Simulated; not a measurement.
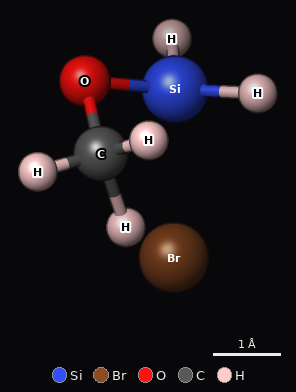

Starting structure of CH5BrOSi. A ball-and-stick model, seen from a free direction.

The reaction that was planned forms Br2–H5, Si1–C4 and breaks Si1–Br2, C4–H5 (atoms numbered from 1 in input order).

The calculation used RKS PBE0-D4/def2-SVP.

Input
```yaml
crystal:
  periodic: [false, false, false]
  atoms:
    - {symbol: Si, position_ang: [-0.295800, 1.004600, 0.468200]}
    - {symbol: Br, position_ang: [-0.007800, 1.088500, -2.209200]}
    - {symbol: O, position_ang: [-0.880200, -0.427100, 0.738400]}
    - {symbol: C, position_ang: [0.147900, -1.108400, 0.088100]}
    - {symbol: H, position_ang: [0.366200, -0.579600, -1.171300]}
    - {symbol: H, position_ang: [-1.299100, 2.017900, 0.688900]}
    - {symbol: H, position_ang: [1.078200, 1.286900, 0.830500]}
    - {symbol: H, position_ang: [1.077300, -1.148400, 0.651200]}
    - {symbol: H, position_ang: [-0.186900, -2.134400, -0.084800]}
basis:
  gaussian: {orbitals: def2-SVP}
hamiltonian: {xc: pbe0, dispersion: d4}
relax: {f_tol: 0.04, max_steps: 150, escape_saddle: false, constraints: [{distance: [1, 4]}, {distance: [0, 3]}, {distance: [0, 1]}, {distance: [3, 4]}]}
```

Run as
```bash
dft run in.yaml --threads 4 --pin off --events-out ev --progress --plain --max-ram 9574MiB
```

**Where does the constrained relaxation end?**

The largest move after the best rigid fit is that of H5, 0.24 Å. By element the largest moves are H 0.24 Å, Br 0.13 Å, O 0.12 Å, Si 0.08 Å, C 0.05 Å. Near-neighbour distances that change, for instance: Si1–H5 2.374 → 2.127 Å, Si1–O3 1.570 → 1.623 Å, Si1–H6 1.443 → 1.484 Å, Si1–H7 1.449 → 1.480 Å. Bond angles that change, for instance: H6–Si1–H7 119.0° → 114.9°, O3–Si1–H7 119.2° → 115.5°, Si1–O3–C4 95.2° → 91.9°. After 5 accepted moves (6 points after the start) the energy has fallen by 4.45 kcal/mol. The largest force component left free by the constraints goes from 1.2 to 0.0083 eV/Å. The line search rejected the trial step at point 4 of the run, counted from 0.

History of the run:

```tsv
step	E − E(0), kcal/mol	largest force component, eV/Å	note
0	0.00	1.2499	
1	-2.81	0.7790	
2	-4.00	0.2673	
3	-4.27	0.1774	
4	-4.21	0.2005	rejected
5	-4.42	0.0866	
6	-4.45	0.0083
```

Final geometry:

```xyz
9

Si   -0.3139    0.9916    0.3905
Br   -0.0859    1.0362   -2.2936
O    -0.8591   -0.4659    0.8508
C     0.1704   -1.1307    0.1304
H     0.4440   -0.4104   -1.0183
H    -1.2970    2.0667    0.6752
H     1.0796    1.3025    0.7799
H     1.0669   -1.3035    0.7480
H    -0.2050   -2.0865   -0.2627
```

The end point in the same view:

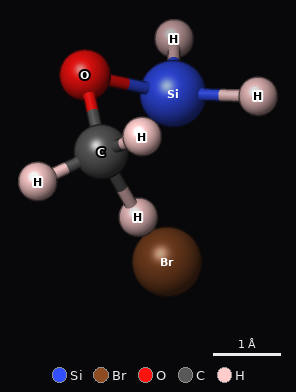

Cost: the PBE0-D4/def2-SVP run behind this (9 atoms in its input) needed 15 s on 4 threads of Arm Neoverse V1. The host was shared, and the program was a development build.
